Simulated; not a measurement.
# PtSe2/PtSe2 (aligned bilayer): band gap by G0W0 on PBE, part 2 of 2

How far does one-shot GW move the PBE gap of PtSe2/PtSe2 (aligned bilayer)?

PBE, then G0W0 on it, plane waves, PAW. Known limits of the many-body steps: not at the basis limit; coarse mesh for a sheet; no spin polarisation; d states lean on the start; no spin-orbit coupling.

So far. Step 3 (Bands along the symmetry lines): The gap is indirect, with the least direct gap 0.44 eV higher.

## 4. One-shot GW

G0W0 replaces the xc potential by the self-energy, built once from these orbitals. Only a window of levels is corrected, while the sums run over the empty bands that the input names. This step takes PAW set soft_1 files.

This step: G0W0 on PBE, plane waves, PAW; PAW set soft_1.

Contents of input.yaml:

```yaml
crystal:
  lattice:
    - [3.74, 0.0, 0.0]
    - [-1.87, 3.2389350102, 0.0]
    - [0.0, 0.0, 39.5]
  atoms:
    - { symbol: Pt, position: [0.0, 0.0, 0.4300956978] }
    - { symbol: Se, position: [0.3333333333, 0.6666666667, 0.4630343396] }
    - { symbol: Se, position: [0.6666666667, 0.3333333333, 0.3969395353] }
    - { symbol: Pt, position: [0.3333333333, 0.6666666667, 0.5699043022] }
    - { symbol: Se, position: [0.6666666667, 0.3333333333, 0.6030604647] }
    - { symbol: Se, position: [0.0, 0.0, 0.5369656604] }
  periodic: [true, true, false]
kpoints:
  mp_grid: { grid: [6, 6, 1] }
hamiltonian:
  xc: pbe
  pseudopotentials: { kind: paw, paw: { folder: soft_1 } }
scf:
  occupations: { method: fixed }
  convergence: { dr2_threshold: 1.0e-10 }
gw:
  n_empty_bands: 274
  ecut_chi: 52.0
  qp_bands: [v2, c2]
  qp_kpoints: band_edges
  screening: { model: contour_deformation }
```

The run is started by

```
> dft run input.yaml --threads 32 --pin off --max-ram 82944MiB --backend cuda --events-out ev --progress --plain --runs-dir out --devices 1 --max-vram 78GiB
```

Numbers of over 12 decimals in the logs are rounded to 6 here.

Output:

```text
GPUs: using 1 of 1 available (devices: 1).
[...]
Crystal: 6 atoms, lattice volume = 478.488 Å³
Basis set: ecut = 420 eV, 9409 PW (Γ)
Bands: 60, of which v1, the nominal top of the filled ones, is band 50 counted from 1 (49 counted from 0)
Symmetry: 12 space group operations
[...]
k-points: 7 of 36
[...]
SCF iter   1: F=—  HF=-46929.683510 eV  |F-HF|=—  |Δ(HF+E_count)|=         —  Δρ=4.11e-2  dr2=8.94e0  ethr=3.10e-3  ⟨swp⟩=6.1  Hψ=1574  notcnv=0  defer=47
[...]
SCF iter   6: F=—  HF=-46928.079593 eV  |F-HF|=—  |Δ(HF+E_count)|=   1.02e-3  Δρ=2.56e-4  dr2=2.77e-4  ethr=9.93e-6  ⟨swp⟩=3.1  Hψ=744  notcnv=0  defer=55
[...]
SCF iter  13: F=—  HF=-46928.079807 eV  |F-HF|=—  |Δ(HF+E_count)|=  7.79e-10  Δρ=1.34e-7  dr2=1.23e-10  ethr=4.69e-12  ⟨swp⟩=2.3  Hψ=515  notcnv=0  defer=55
[...]
SCF iter  15: F=-46928.079807 eV  HF=-46928.079807 eV  |F-HF|=4.37e-10  |Δ(HF+E_count)|=  3.27e-10  Δρ=1.70e-8  dr2=1.75e-12  ethr=1.00e-12  ⟨swp⟩=2.6  Hψ=772  notcnv=0
SCF 1 converged in 15 iterations: F = -46928.079807 eV  dr2 = 1.75e-12
[...]
NSCF: frozen V_eff on 7 k-points
the band table was solved once the SCF had ended and its energy, with any forces and stress, was formed, with the checks that follow a solve (2122 applications of the Hamiltonian). They found nothing against the state; the energy, forces and stress were not computed again (output.eigenvalues in the input reference)
[...]
G₀W₀ screening: q 1/7
[... further progress lines ...]
SCF converged after 15 iterations
Free energy (F): -46928.079807 eV
[...]
Internal energy: -46928.079807 eV  (E = F + TS)
E sigma→0 (E₀):  -46928.079807 eV
Fermi energy:    -5.233398 eV
[...]
--- Band table (eV; the first three rows and the last of 7) ---
  k-point 0: bands = [... 46 lower, -5.8349, -5.6921, -5.6921, -5.4863, -2.8478, -2.8478, -2.7213, -2.7213, ... 2 higher]
  k-point 1: bands = [... 46 lower, -5.9165, -5.8766, -5.7512, -5.2334, -4.1249, -3.8309, -3.1989, -2.9889, ... 2 higher]
  k-point 2: bands = [... 46 lower, -6.6730, -6.5180, -6.4628, -6.0713, -4.2025, -3.5029, -3.2924, -2.9840, ... 2 higher]
  k-point 6: bands = [... 46 lower, -6.7428, -6.6488, -6.6374, -6.6374, -4.2959, -3.9352, -3.9352, -3.5708, ... 4 higher]
  ° read free of the cell's end (the report's vacuum.weakly_bound_levels)
  °? not known for the slab's own: over its row's bound_up_to_ev there, or no deeper under its free states than its continued_xc_part_ev in size
--- G₀W₀: contour deformation, 7 samples at zero and on the imaginary axis and 1 off it, 36 q-points, 274 empty bands' worth ---
  eigenvalues of the whole cell's RPA ε∞ on this k-mesh (on a slab, of 1 + 4πα/V) = 1.2464, 6.4132, 6.4132; static W/v taken at q = 0 is 0.329590
  gw.qp_kpoints: band_edges: 6 of 7 stored k-points solved, in 1 pass; an edge of the gap read off the rows below is read off those points alone
    valence top: of the k-points left out ik 3 came nearest to being solved in a further pass, in band 50 (counted from 1, as in the quasiparticle table): it holds the edge there only if its correction is more favourable than any solved in that band by at least 1.612 eV; those differ by 0.102 eV
    conduction bottom: of the k-points left out ik 3 came nearest to being solved in a further pass, in band 51 (counted from 1, as in the quasiparticle table): it holds the edge there only if its correction is more favourable than any solved in that band by at least 0.699 eV; those differ by 0.119 eV
    ik  band        ε_KS         Σx   Σc(E_QP)       V_xc       Z   E_QP_lin       E_QP  E_QP is
     0    49     -5.6921   -17.6715     1.6167   -16.1032  0.7175    -5.6437    -5.6436  root
     0    50     -5.4863   -16.5219     1.3443   -15.2038  0.7154    -5.4602    -5.4602  root
     0    51     -2.8478   -17.0962    -2.6965   -20.5156  0.6876    -2.0928    -2.1249  root
     0    52     -2.8478   -17.0962    -2.6965   -20.5156  0.6876    -2.0928    -2.1249  root
     1    49     -5.7512   -19.4876     2.0344   -17.5035  0.7171    -5.7010    -5.7009  root
     1    50     -5.2334   -18.9181     1.6656   -17.3475  0.7192    -5.1387    -5.1384  root
     1    51     -4.1249   -16.1887    -2.2538   -19.0721  0.7259    -3.4768    -3.4954  root
     1    52     -3.8309   -16.2705    -2.3732   -19.2954  0.7180    -3.1536    -3.1791  root
     2    49     -6.4628   -21.0382     2.7936   -18.2221  0.6901    -6.4854    -6.4853  root
     2    50     -6.0713   -19.6055     2.3435   -17.2550  0.7036    -6.0784    -6.0784  root
     2    51     -4.2025   -16.9309    -2.3098   -19.9049  0.7209    -3.5172    -3.5383  root
     2    52     -3.5029   -16.2274    -2.6858   -19.5866  0.6965    -2.8063    -2.8296  root
     4    49     -5.8241   -18.4675     2.0202   -16.4327  0.7089    -5.8387    -5.8387  root
     4    50     -5.6478   -20.3463     2.1935   -18.2080  0.7144    -5.5928    -5.5926  root
     4    51     -4.1691   -15.4762    -2.4135   -18.5014  0.7232    -3.5398    -3.5573  root
     4    52     -4.0553   -16.5033    -2.4979   -19.6921  0.7196    -3.3398    -3.3644  root
     5    49     -6.3864   -22.7437     3.0674   -19.6836  0.6977    -6.3791    -6.3791  root
     5    50     -6.2678   -21.6150     2.8022   -18.8167  0.7029    -6.2639    -6.2639  root
     5    51     -4.1914   -15.7533    -2.4135   -18.7780  0.7215    -3.5626    -3.5801  root
     5    52     -3.7188   -16.4678    -2.8009   -19.9717  0.7082    -2.9860    -3.0159  root
     6    49     -6.6374   -24.7721     3.6180   -21.1786  0.6936    -6.6129    -6.6128  root
     6    50     -6.6374   -24.7721     3.6180   -21.1786  0.6936    -6.6129    -6.6128  root
     6    51     -4.2959   -15.3204    -2.5604   -18.4845  0.7218    -3.6757    -3.6923  root
     6    52     -3.9352   -15.9029    -2.7156   -19.2892  0.7128    -3.2377    -3.2645  root
```

Run time: 7.8 s. Hardware: 1 × NVIDIA GB200 (shared by 2 runs) with 32 threads of Arm Neoverse V2, shared host; peak memory 1.6 GiB.

This step gave:

```yaml
bands_summed: 324
plane_waves_in_the_screening_matrix: 395
q_points_in_the_mesh: 36
g0w0_gap_on_the_mesh: 1.446 eV
k_of_the_valence_top: 0, 0.1667, 0
k_of_the_conduction_bottom: 0.3333, 0.3333, 0
starting_gap_on_the_mesh: 0.9375 eV
z_at_the_valence_top: 0.7192
z_at_the_conduction_bottom: 0.7218
least_direct_g0w0_gap_on_the_computed_points: 1.643 eV
```

The gap on the mesh goes from 0.94 eV to 1.45 eV, a correction of +0.51 eV. Between the two edge states, bare exchange in place of the xc potential would open the gap by 4.73 eV, and correlation takes back 4.23 eV. The start differs from the 0.63 eV found before because this mesh misses an edge.

Limits: finite bands, cutoff and mesh; coarse mesh for a sheet; no spin polarisation; d states lean on the start; no spin-orbit coupling. v1 is the top filled band, c1 the lowest empty one. The levels before and after the correction (eV, zero at the valence-band top of each column):

|  | conduction bottom | valence top |
| --- | --- | --- |
| Kohn-Sham | 0.94 | 0.00 |
| G0W0 | 1.45 | 0.00 |

|  | level | occupation | energy (eV) |
| --- | --- | --- | --- |
| Kohn-Sham | (0 0.167 0) v2 | 2 | -0.518 |
| Kohn-Sham | (0 0.167 0) v1 | 2 | 0.000 |
| Kohn-Sham | (0 0.167 0) c1 | 0 | 1.108 |
| Kohn-Sham | (0 0.167 0) c2 | 0 | 1.403 |
| Kohn-Sham | (0.333 0.333 0) v2-v1 | 2 | -1.404 |
| Kohn-Sham | (0.333 0.333 0) c1 | 0 | 0.937 |
| Kohn-Sham | (0.333 0.333 0) c2 | 0 | 1.298 |
| G0W0 | (0 0.167 0) v2 | 2 | -0.562 |
| G0W0 | (0 0.167 0) v1 | 2 | 0.000 |
| G0W0 | (0 0.167 0) c1 | 0 | 1.643 |
| G0W0 | (0 0.167 0) c2 | 0 | 1.959 |
| G0W0 | (0.333 0.333 0) v2-v1 | 2 | -1.474 |
| G0W0 | (0.333 0.333 0) c1 | 0 | 1.446 |
| G0W0 | (0.333 0.333 0) c2 | 0 | 1.874 |

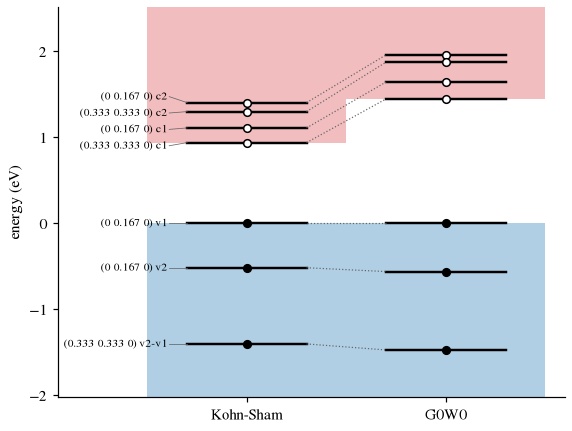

Levels before and after the correction. Shaded: valence and conduction bands. Filled marks are occupied levels, open marks empty ones.

How the two edges are built up, in eV (the quasiparticle level is the starting level plus Σx plus Σc less Vxc):

| run | edge | start | Σx | Σc | Vxc | Z | QP |
| --- | --- | --- | --- | --- | --- | --- | --- |
| G0W0 | valence top | -5.23 | -18.92 | 1.67 | -17.35 | 0.72 | -5.14 |
| G0W0 | conduction bottom | -4.30 | -15.32 | -2.56 | -18.48 | 0.72 | -3.69 |

## 5. Spin-orbit coupling

The many-body steps leave out spin-orbit coupling, so its effect is taken from a two-component run, with twice the bands.

This step: DFT, PBE with spin-orbit coupling, plane waves, PAW; PAW set soft_1.

input.yaml: that of step 4 with these lines changed.

```diff
@@ -15,13 +15,23 @@
   mp_grid: { grid: [6, 6, 1] }
+  band_path:
+    path:
+      - [0.0, 0.0, 0.0]
+      - [0.5, 0.0, 0.0]
+      - [0.3333333333, 0.3333333333, 0.0]
+      - [0.0666666667, 0.0666666667, 0.0]
+      - [0.25, 0.0, 0.0]
+      - [0.2, 0.0, 0.0]
+    npoints: 1
 hamiltonian:
   xc: pbe
-  pseudopotentials: { kind: paw, paw: { folder: soft_1 } }
+  pseudopotentials: { kind: paw_fr, paw: { folder: soft_1 } }
 scf:
-  occupations: { method: fixed }
-  convergence: { dr2_threshold: 1.0e-10 }
-gw:
-  n_empty_bands: 274
-  ecut_chi: 52.0
-  qp_bands: [v2, c2]
-  qp_kpoints: band_edges
-  screening: { model: contour_deformation }
+  occupations: { method: fermi_dirac, width: 0.02 }
+  n_extra_bands: 12
+magnetization:
+  noncollinear: true
+  spin_orbit: true
+output:
+  eigenvalues: true
+  forces: true
+  stress: true
```

Output:

```text
[...]
GPUs: using 1 of 1 available (devices: 1).
[...]
non-collinear run that drives no moment, with spin-orbit: no starting moment large enough to seed its density (crystal.atoms[].spin), no starting occupations that ask for one, no magnetisation constraint and no magnetic field, so the semilocal B_xc is pinned to zero
[...]
Crystal: 6 atoms, lattice volume = 478.488 Å³
Basis set: ecut = 420 eV, 9409 PW (Γ), exchange–correlation on 50×50×540 points (8 copies of the dense FFT grid, shifted against one another)
Bands: 112, of which v1, the nominal top of the filled ones, is band 100 counted from 1 (99 counted from 0)
Symmetry: 12 space group operations + 12 with time reversal
[...]
k-points: 7 of 36
Projection manifold: j_resolved (fully-relativistic pseudo-atomic orbitals)
[...]
SCF iter   1: F=—  HF=-46999.911752 eV  |F-HF|=—  |Δ(HF+E_count)|=         —  Δρ=4.28e-2  dr2=1.02e1  dr2_m=0.00e0 (ungated)  ethr=3.10e-3  |M|=0.00e0 ∫|m|=0.00e0 μB  |m|>n=0.0e0 m-floor=0.0e0 τ_xc=0.0e0  β_m=0.30  ⟨swp⟩=15.3  Hψ=2600  notcnv=0
[...]
spin=Noncollinear: Resta preconditioning applied to the charge; magnetization (m_x, m_y, m_z) channels mix plain (no charge-response kernel on spin).
SCF iter   2: F=—  HF=-46998.132379 eV  |F-HF|=—  |Δ(HF+E_count)|=    1.78e0  Δρ=1.52e-2  dr2=4.93e-1  dr2_m=0.00e0 (ungated)  ethr=3.10e-3  |M|=0.00e0 ∫|m|=0.00e0 μB  |m|>n=0.0e0 m-floor=0.0e0 τ_xc=0.0e0  β_m=0.31  ⟨swp⟩=3.4  Hψ=969  notcnv=0  defer=28
[...]
SCF iter   6: F=—  HF=-46998.056599 eV  |F-HF|=—  |Δ(HF+E_count)|=   2.47e-4  Δρ=2.70e-4  dr2=6.03e-4  dr2_m=0.00e0 (ungated)  ethr=9.19e-6  |M|=0.00e0 ∫|m|=0.00e0 μB  |m|>n=0.0e0 m-floor=0.0e0 τ_xc=0.0e0  β_m=0.64  ⟨swp⟩=3.0  Hψ=646  notcnv=0  defer=28
[...]
SCF 1 converged in 10 iterations: F = -46998.055495 eV  dr2 = 2.31e-8
[...]
SCF converged after 10 iterations
[...]
--- Band table (eV; the first three rows and the last of 7) ---
[...]
```

It took 2.3 s on 1 × NVIDIA GB200 (shared by 2 runs) with 32 threads; peak memory 1.3 GiB; 11 s of CPU time.

This step gave:

* gap: 0.6184 eV
* valence top at: k = (0.067, 0.067, 0.000)
* conduction bottom at: k = (0.250, 0.000, 0.000)
* least direct gap: 1.012 eV
* cell height: 39.5 Å
* thickness between outer atoms: 8.142 Å
* ionisation potential (top face): 5.103 eV
* electron affinity (top face): 4.485 eV

The gap stands −0.01 eV against PBE.

With spin-orbit coupling the PBE gap goes from 0.632 eV to 0.618 eV, a change of −0.013 eV, read at the same corners and edge points and on the mesh. Added to the G0W0 gap, 1.446 eV, it gives 1.433 eV.

## 6. Outcome

```
PBE gap                    : 0.63 eV, indirect
G0W0 gap on the mesh       : 1.45 eV, from k = (0.000, 0.167, 0.000) to k = (0.333, 0.333, 0.000)
with the spin-orbit change : 1.43 eV
GW settings                : 6×6×1 mesh, 274 empty bands, screening to 52 eV, PAW set soft_1 files
known limits               : not at the basis limit; coarse mesh for a sheet; no spin polarisation; d states lean on the start
```

**Reading.** The starting gap on the GW mesh lies 0.31 eV above that of the first step, which used other files or more points, so the gap over the zone is lower by roughly that much. The correction moves the gap on the mesh from 0.94 eV to 1.45 eV (+0.51 eV): the valence edge shifts by +0.09 eV and the conduction edge by +0.60 eV on the run's own scale; in a sheet such absolute shifts are far from their band limit. Z is 0.72 and 0.72 at the edges, as usual for well-defined quasiparticles. The GW step took 7.8 s, about 4.5 times the 1.7 s of the PBE step. Bands and cutoff are finite, so the gap is not at the basis limit. The miss can reach some tenths of an eV and take either sign; the mesh is an error of its own. The mesh in the plane is coarse for a sheet; gap and any exciton binding can still move on denser ones. The runs have no spin polarisation. For a closed low-spin shell that is the natural state; where a d or f shell is open it is a constraint, and the gap is then not the crystal's own. With d states at the gap, one-shot GW leans hard on its start.

[Paths, hosts, dates, memory and timing lines, banners, echoed tables and standing remarks are left out of the program output.]

[Logs are printed without paths, hosts, clocks, repeated set-up lines and the standing remarks that a program may print on its own settings, such as how far it seeks lower states.]

[Runs of the session that timed out or met a known fault of the program may be left out.]

[Cells called generated may have been cut or substituted from an entry of the Crystallography Open Database or the Materials Project.]

[Hosts, paths, dates, database ids (printed as entryN), source tags and the programs' standing remarks are cut or masked in the printed files.]
